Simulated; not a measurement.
# Infrared lines of TiO₂

TiO₂ in the trigonal space group P3̄m1, a = 2.977 Å and c = 4.634 Å. Zone-centre modes computed with PBE+D4 by linear response (a plane-wave cutoff of 420 eV and 9 × 9 × 6 k-points), at the computed lattice constants. Each line is drawn with a width of 10 cm⁻¹, chosen for the plot; the lines are those of transverse modes, and the longitudinal ones of polar modes lie higher.

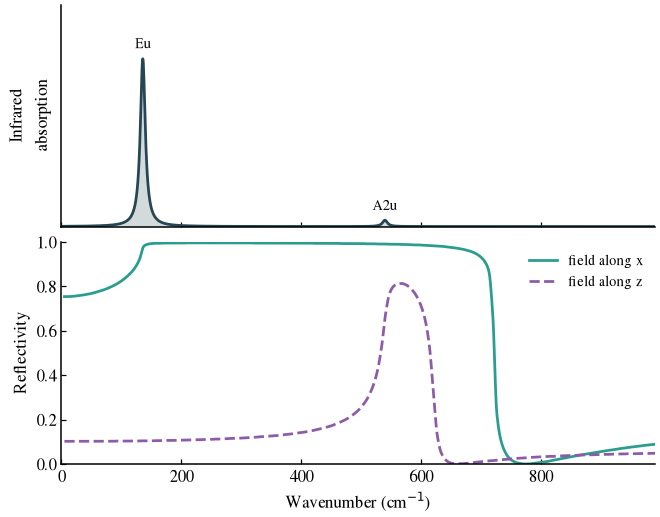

Of the 9 modes at the zone centre three are acoustic. The other 6 lie at four frequencies. In the infrared spectrum the Eu mode at 135.8 cm⁻¹ stands out. With the field along x more than 80 % of the light is reflected from about 85 to 715 cm⁻¹: the reststrahlen band. The reflectivity treats each mode as an oscillator whose damping is assumed to be 2 % of its frequency.

| frequency (cm⁻¹) | modes | symmetry | infrared (strongest = 100) |
| --- | --- | --- | --- |
| 135.8 | 2 | Eu | 100 |
| 489.4 | 2 | Eg | 0 |
| 539.9 | 1 | A2u | 3.8 |
| 588.4 | 1 | A1g | 0 |

This is a hypothetical crystal: its structure was drawn up for calculations, not measured.

Run time: 31 s on 2 threads of Intel Xeon 6975P-C (Granite Rapids), shared host (DFPT phonons, PBE+D4, TiO2, 3 atoms, k-mesh 9×9×6, cutoff 420 eV).
